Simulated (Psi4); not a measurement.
GeH₂F: single-point calculation

The run: single-point calculation of GeH₂F, multiplicity 2. Method and program: TPSSh/def2-SVP, UKS (Psi4 1.11).

The geometry comes from this level: PBE0-D4/def2-TZVP.

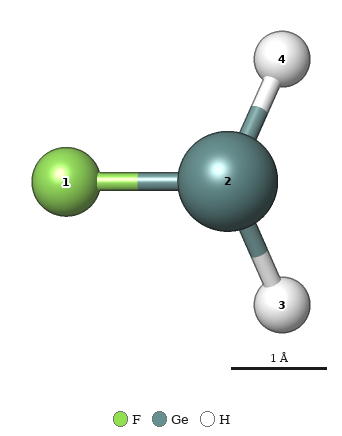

Figure 1. The structure (ball-and-stick view, seen on its broad side; atoms are numbered from 1 in the order of the input). Sticks mark near contacts.

The input (calc.py)
```python
import psi4

psi4.set_memory(1600000000)
psi4.set_num_threads(1)
psi4.set_output_file('psi4.out', False)

mol = psi4.geometry("""
0 2
F      0.138200    -0.585400     1.442000
Ge     0.305700    -0.223200    -0.257100
H     -1.078800    -0.527800    -0.882000
H      0.690400     1.276000    -0.323100
symmetry c1
""")

psi4.set_options(dict(basis='def2-SVP', reference='uks', scf_type='df'))

result, w = psi4.energy("tpssh", return_wfn=True)
print(f'tpssh energy: {result:.10f} Eh')
```

Run on 1 thread of Intel Xeon @ 2.50GHz (Skylake/Cascade Lake), 16 GiB of memory available, shared host.

Command:
```bash
python calc.py
```

What the program printed
```
Psi4 1.11 release

   => Loading Basis Set <=

    Name: DEF2-SVP
    Role: ORBITAL
    Keyword: BASIS

         ---------------------------------------------------------
                                   SCF
                              UKS Reference
                        1 Threads,   1525 MiB Core
         ---------------------------------------------------------

  ==> Geometry <==

    Molecular point group: c1
    Full point group: C1

    Geometry (in Angstrom), charge = 0, multiplicity = 2:

       Center              X                  Y                   Z               Mass
    ------------   -----------------  -----------------  -----------------  -----------------
         F           -0.123366163137    -0.302398451271     1.366411279803    18.998403162730
         GE           0.044133836863     0.059801548729    -0.332688720197    73.921177761000
         H           -1.340366163137    -0.244798451271    -0.957588720197     1.007825032230
         H            0.428833836863     1.559001548729    -0.398688720197     1.007825032230

  Running in c1 symmetry.

  Rotational constants: A =      3.79379  B =      0.34899  C =      0.33310 [cm^-1]
  Rotational constants: A = 113734.90387  B =  10462.46471  C =   9985.93974 [MHz]
  Nuclear repulsion =  113.015982835607062

  Charge       = 0
  Multiplicity = 2
  Electrons    = 43
  Nalpha       = 22
  Nbeta        = 21

  ==> Algorithm <==

  SCF Algorithm Type is DF.
  DIIS enabled.
  MOM disabled.
  Fractional occupation disabled.
  Guess Type is SAD.
  Energy threshold   = 1.00e-06
  Density threshold  = 1.00e-06
  Integral threshold = 1.00e-12

  ==> Primary Basis <==

  Basis Set: DEF2-SVP
    Blend: DEF2-SVP
    Number of shells: 24
    Number of basis functions: 56
    Number of Cartesian functions: 60
    Spherical Harmonics?: true
    Max angular momentum: 2

  ==> DFT Potential <==

   => LibXC <=

    Version 7.1.2

   => Composite Functional: TPSSH <=

    TPSSh Hyb-GGA Exchange-Correlation Functional

    Deriv               =              1
    GGA                 =           TRUE
    Meta                =           TRUE

    Exchange Hybrid     =           TRUE
    MP2 Hybrid          =          FALSE

   => Exchange Functionals <=

    0.9000   Tao, Perdew, Staroverov & Scuseria

   => Exact (HF) Exchange <=

    0.1000               HF

   => Correlation Functionals <=

    1.0000   Tao, Perdew, Staroverov & Scuseria

   => LibXC Density Thresholds  <==

    XC_HYB_MGGA_XC_TPSSH:  1.00E-15

   => Molecular Quadrature <=

    Radial Scheme          =       TREUTLER
    Pruning Scheme         =           NONE
    Nuclear Scheme         =       TREUTLER

    Blocking Scheme        =         OCTREE
    BS radius alpha        =              1
    Pruning alpha          =              1
    Radial Points          =             75
    Spherical Points       =            302
    Total Points           =          87212
    Total Blocks           =            697
    Max Points             =            256
    Max Functions          =             56
    Weights Tolerance      =       1.00E-15

   => Loading Basis Set <=

    Name: (DEF2-SVP AUX)
    Role: JKFIT
    Keyword: DF_BASIS_SCF

  ==> Integral Setup <==

  DFHelper Memory: AOs need 0.011 GiB; user supplied 0.829 GiB.
  SCF_SUBTYPE=INCORE selected. In-core MEM_DF algorithm will be used.
  Using in-core AOs.

  ==> MemDFJK: Density-Fitted J/K Matrices <==

    J tasked:                   Yes
    K tasked:                   Yes
    wK tasked:                   No
    Memory [MiB]:               849
    Algorithm:                 Core
    Schwarz Cutoff:           1E-12
    Mask sparsity (%):       0.3189
    Fitting Condition:        1E-10

   => Auxiliary Basis Set <=

  Basis Set: (DEF2-SVP AUX)
    Blend: DEF2-UNIVERSAL-JKFIT
    Number of shells: 97
    Number of basis functions: 379
    Number of Cartesian functions: 504
    Spherical Harmonics?: true
    Max angular momentum: 5

  Cached 100.0% of DFT collocation blocks in 0.288 [GiB].

  Minimum eigenvalue in the overlap matrix is 2.8634242702E-02.
  Reciprocal condition number of the overlap matrix is 8.0689909247E-03.
    Using symmetric orthogonalization.

  ==> Pre-Iterations <==

  SCF Guess: Superposition of Atomic Densities via on-the-fly atomic UHF (no occupation information).

   -------------------------
    Irrep   Nso     Nmo
   -------------------------
     A         56      56
   -------------------------
    Total      56      56
   -------------------------

  ==> Iterations <==

                           Total Energy        Delta E     RMS |[F,P]|

   @DF-UKS iter SAD: -2174.28469732598114   -2.17428e+03   0.00000e+00
   @DF-UKS iter   1: -2176.35662290428991   -2.07193e+00   4.22962e-02 ADIIS/DIIS
   @DF-UKS iter   2: -2173.74011866459523    2.61650e+00   8.83414e-02 ADIIS/DIIS
   @DF-UKS iter   3: -2177.57815061448582   -3.83803e+00   1.12542e-02 ADIIS/DIIS
   @DF-UKS iter   4: -2177.65097369004934   -7.28231e-02   1.23462e-03 ADIIS/DIIS
   @DF-UKS iter   5: -2177.65208327158825   -1.10958e-03   5.71201e-04 ADIIS/DIIS
   @DF-UKS iter   6: -2177.65240191121165   -3.18640e-04   5.97364e-05 DIIS
   @DF-UKS iter   7: -2177.65240912700892   -7.21580e-06   9.77703e-06 DIIS
   @DF-UKS iter   8: -2177.65240930376422   -1.76755e-07   1.99037e-06 DIIS
   @DF-UKS iter   9: -2177.65240931495009   -1.11859e-08   5.27324e-07 DIIS
  Energy and wave function converged.

  ==> Post-Iterations <==

   Electrons on quadrature grid:
      Nalpha   =   21.9999961687 ; deviation = -3.831e-06
      Nbeta    =   20.9999952745 ; deviation = -4.726e-06
      Ntotal   =   42.9999914432 ; deviation = -8.557e-06

   @Spin Contamination Metric:   1.543722737E-03
   @S^2 Expected:                7.500000000E-01
   @S^2 Observed:                7.515437227E-01
   @S   Expected:                5.000000000E-01
   @S   Observed:                5.000000000E-01

    Orbital Energies [Eh]
    ---------------------

    Alpha Occupied:

       1A   -398.456296     2A    -49.594889     3A    -44.100866
       4A    -44.099972     5A    -44.098898     6A    -24.575987
       7A     -6.182132     8A     -4.352535     9A     -4.350826
      10A     -4.346821    11A     -1.200365    12A     -1.185775
      13A     -1.182994    14A     -1.182119    15A     -1.181382
      16A     -1.083213    17A     -0.544658    18A     -0.406085
      19A     -0.395354    20A     -0.378849    21A     -0.331412
      22A     -0.223770

    Alpha Virtual:

      23A     -0.014791    24A      0.038902    25A      0.053897
      26A      0.152523    27A      0.272876    28A      0.298337
      29A      0.350461    30A      0.372637    31A      0.374332
      32A      0.421130    33A      0.446450    34A      0.501600
      35A      0.745726    36A      0.827852    37A      1.232405
      38A      1.237389    39A      1.241538    40A      1.442178
      41A      1.504305    42A      1.622307    43A      1.665261
      44A      1.744781    45A      1.838992    46A      1.905742
      47A      2.297179    48A      2.357643    49A      2.371180
      50A      2.481919    51A      2.629004    52A      3.095113
      53A      3.100137    54A      3.128585    55A      3.150629
      56A      3.456557

    Beta Occupied:

       1A   -398.455047     2A    -49.594583     3A    -44.099773
       4A    -44.099249     5A    -44.098563     6A    -24.573120
       7A     -6.180350     8A     -4.350594     9A     -4.347721
      10A     -4.346121    11A     -1.197673    12A     -1.181373
      13A     -1.181308    14A     -1.178551    15A     -1.177874
      16A     -1.077603    17A     -0.524928    18A     -0.394770
      19A     -0.388699    20A     -0.365990    21A     -0.320745

    Beta Virtual:

      22A     -0.133304    23A      0.001776    24A      0.051470
      25A      0.081228    26A      0.161520    27A      0.278634
      28A      0.325702    29A      0.364255    30A      0.389277
      31A      0.399671    32A      0.453676    33A      0.469836
      34A      0.521954    35A      0.768696    36A      0.853939
      37A      1.236694    38A      1.240131    39A      1.252311
      40A      1.465441    41A      1.522053    42A      1.643461
      43A      1.685752    44A      1.755400    45A      1.852605
      46A      1.920312    47A      2.309931    48A      2.369889
      49A      2.381398    50A      2.495443    51A      2.641862
      52A      3.100678    53A      3.106073    54A      3.136196
      55A      3.153611    56A      3.462186

    Final Occupation by Irrep:
              A
    DOCC [    21 ]
    SOCC [     1 ]
    NA   [    22 ]
    NB   [    21 ]

  @DF-UKS Final Energy: -2177.65240931495009

   => Energetics <=

    Nuclear Repulsion Energy =            113.0159828356070619
    One-Electron Energy =               -3259.5452094462548303
    Two-Electron Energy =                1050.2777285085448966
    DFT Exchange-Correlation Energy =     -81.4009112128473049
    Empirical Dispersion Energy =           0.0000000000000000
    VV10 Nonlocal Energy =                  0.0000000000000000
    Total Energy =                      -2177.6524093149500914

  UHF NO Occupations:
  HONO-2 :   20  A 1.9999061
  HONO-1 :   21  A 1.9994857
  HONO-0 :   22  A 1.0000000
  LUNO+0 :   23  A 0.0005143
  LUNO+1 :   24  A 0.0000939
  LUNO+2 :   25  A 0.0000736
  LUNO+3 :   26  A 0.0000417

Computation Completed

Properties will be evaluated at   0.000000,   0.000000,   0.000000 [a0]

Properties computed using the SCF density matrix

 Multipole Moments:

 ------------------------------------------------------------------------------------
     Multipole            Electronic (a.u.)      Nuclear  (a.u.)        Total (a.u.)
 ------------------------------------------------------------------------------------

 L = 1.  Multiply by 2.5417464519 to convert [e a0] to [Debye]
 Dipole X            :          1.2282355           -1.1518731            0.0763624
 Dipole Y            :         -0.8079824            0.9567052            0.1487228
 Dipole Z            :         -1.2796847            0.5581968           -0.7214879
 Magnitude           :                                                    0.7406041

 ------------------------------------------------------------------------------------

	total time  =         17 seconds =       0.28 minutes
```

Standard output
```
tpssh energy: -2177.6524093150 Eh
```

Results in brief

```tsv
quantity	value
outcome	converged
total energy	−2177.652409 hartree
basis functions	56
⟨S²⟩	0.752
dipole moment	1.88 D
wall time	20 s
peak memory	0.52 GiB
```
